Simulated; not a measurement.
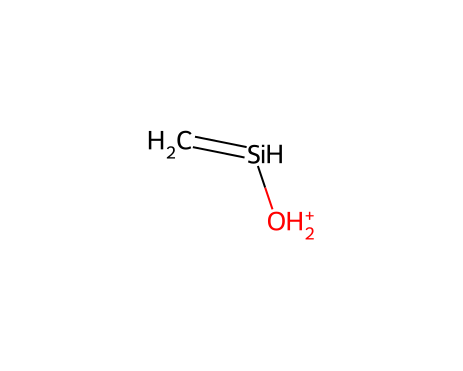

The picture comes from a calculation with the program.

Skeletal drawing of a molecule. State: charge +1, singlet.

Give its SMILES.

C=[SiH][OH2+]

Give the formula, hydrogens included.

CH5OSi, charge +1.

An optimisation with PBE0-D4/def2-TZVP gave a structure of which point group?

Cs.

Time and hardware: the PBE0-D4/def2-TZVP relaxation behind this (8 atoms in its input) took 6.5 s of wall time on 2 threads of AMD EPYC 9R45. The host was shared with other jobs. The program was a development build.
